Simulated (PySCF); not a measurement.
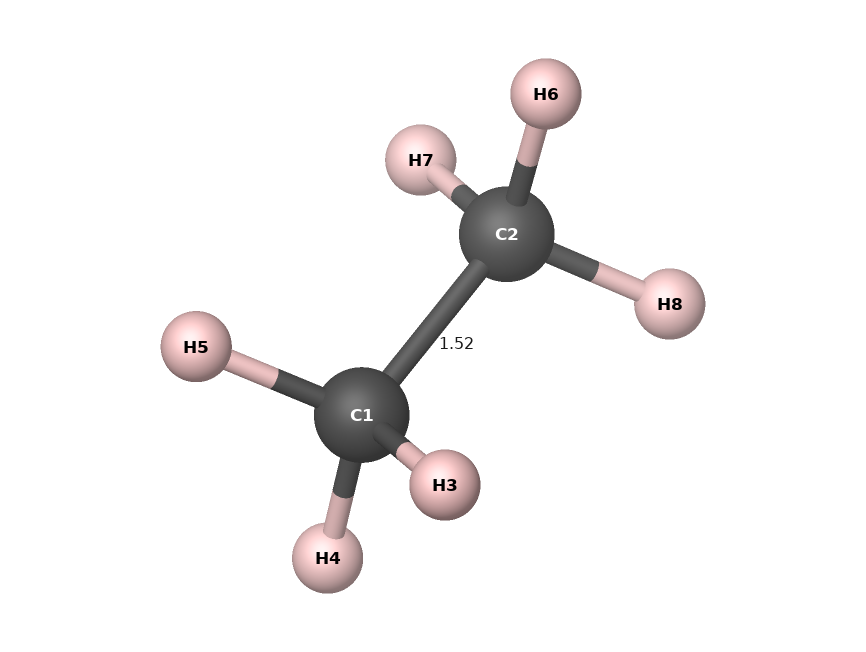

The numbers beside the sticks are distances in Å. Sticks don't show bond order. The computed structure is the end point of a PBE0-D3(BJ)/def2-SVP optimisation. No frequency run is at hand to confirm it as a minimum.

Q: Assign a bond order to each marked bond.

A: C1–C2 single.

Q: Write the SMILES.

A: CC

Run time: the PBE0-D3(BJ)/def2-SVP geometry optimisation behind this (8 atoms in its input) took 4.3 s on one thread of Arm Neoverse V1, with a peak memory of 0.32 GiB. The host was shared with other jobs, which can slow a run.
